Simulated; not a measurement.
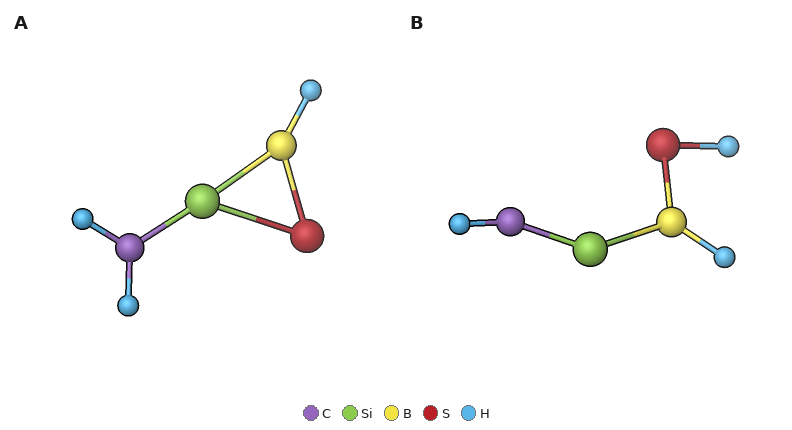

2 stationary structures of one formula. Geometries: PBE-D4/def2-SVP. Electronic energies: PBE-D4/def2-SVP, without zero-point energy. No frequency run is at hand to confirm each as a minimum. Each is one conformer, not always the lowest.

### Rank them by energy, lowest first.

A is lowest (Cs); B lies 1.888 eV above it (Cs).

Of two timed runs behind this (inputs of 7 atoms), the shorter took 16 s of wall time and the longer 19 s, on 2 threads of Arm Neoverse V2. The hosts were shared with other jobs. The program was a development build.
